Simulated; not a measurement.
Single-point calculation, with input and output: SiH3

System: SiH3, multiplicity 2.
Method: SVWN5/def2-SVP, UKS.

The geometry was optimised with PBE0/def2-SVP.

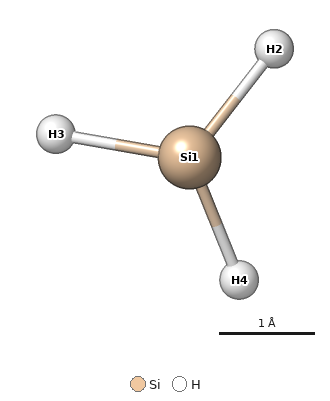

The input geometry (ball-and-stick view, seen on its broad side; atoms are numbered from 1 in the order of the input).

**The input**
```yaml
basis:
  gaussian: {orbitals: def2-SVP}
crystal:
  periodic: [false, false, false]
  atoms:
    - {symbol: Si, position_ang: [0.683710, -2.128097, 0.291884]}
    - {symbol: H, position_ang: [1.406313, -2.401444, 1.570966]}
    - {symbol: H, position_ang: [1.636257, -1.982687, -0.850274]}
    - {symbol: H, position_ang: [-0.343460, -3.176922, 0.012934]}
magnetization: {spin_polarized: true, initial_magnetization: 1}
hamiltonian: {xc: {name: SVWN5}}
```

Run on 8 threads of Arm Neoverse V2, 24 GiB of memory available, shared host.

Launch command:
```bash
dft run molecule.yaml --threads 8 --pin off --max-ram 17400MiB --events-out events.jsonl --progress --plain --runs-dir runs
```

**Output**
```
Functional definition: SVWN5
  name "SVWN5"
  exchange = slater_x
  correlation = vwn5_c
370 factors; their error is unknown
mean field evaluation 1: about -7888.8554 eV, gradient 8.0e0 eV
mean field evaluation 2: about -7889.3020 eV, gradient 4.1e0 eV
mean field evaluation 4: about -7889.4537 eV, gradient 5.0e-2 eV
mean field evaluation 8: about -7889.4209 eV, gradient 1.2e-3 eV
mean field -7889.42088384 eV, -289.9308698397 hartree, gradient 7.1e-6 eV, S^2 0.751428; 0 other end points of the search recorded, 0 dependent functions left out
reference -7889.42090690 eV, -289.9308706871 hartree; 9, 8 occupied and 24, 25 virtual orbitals, 370 factors
Total energy: -7889.42090690 eV, -289.9308706871 hartree
```

**Summary**

- outcome: converged
- total energy: −289.930871 hartree
- basis functions: 33
- ⟨S²⟩: 0.751
- SCF solution under orbital rotations: stable
- peak memory: 0.083 GiB

Time and hardware: the run behind this (4 atoms in its input) took 0.12 s on 8 threads of Arm Neoverse V2. The machine was shared with other jobs. The program was a development build.
